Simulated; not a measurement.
# Complex band structure of AlGa₃P₄

AlGa₃P₄ in the cubic space group P4̄3m; a = 5.507 Å. The states were computed for this cell by PBE. Shown are waves along the normal of the (001) plane, without any component across it: on the right those that travel, on the left how fast the others decay. Energies count from the highest filled level.

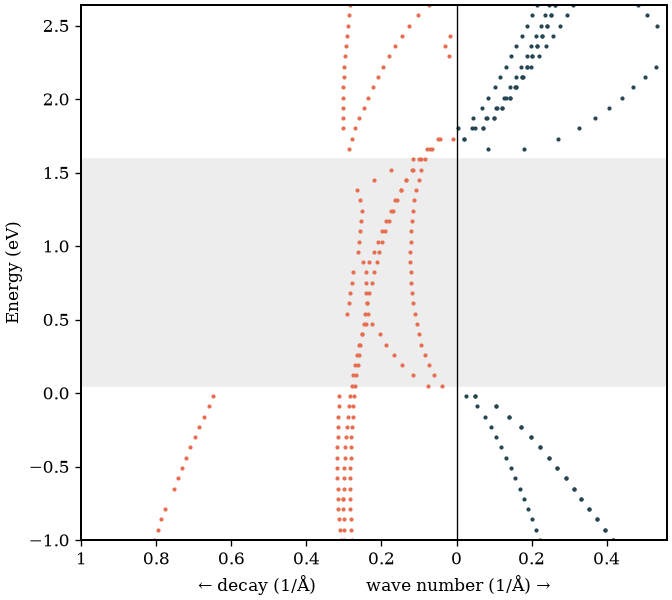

In the shaded range no wave travels along this direction; there every state dies off. The slowest one falls off by a factor e over 8.1 Å where it decays the fastest, 0.9 eV above the lower edge of that range. The chance to tunnel goes with the square of the amplitude: a layer 2.0 nm thick passes of the order of exp(−2 × 0.12 × 20) = 0.007 of the waves at that energy. PBE makes the gap too small as a rule, and with it the decay. The structure is taken as given: this run doesn't tell whether it is the form that the compound takes at room conditions.

Cost of the run (SCF and transmission, PBE, AlGa3P4, 8 atoms, k-mesh 4×4×4, cutoff 420 eV): 83 s of wall time on 2 threads of Intel Xeon Platinum 8488C (Sapphire Rapids), shared host.
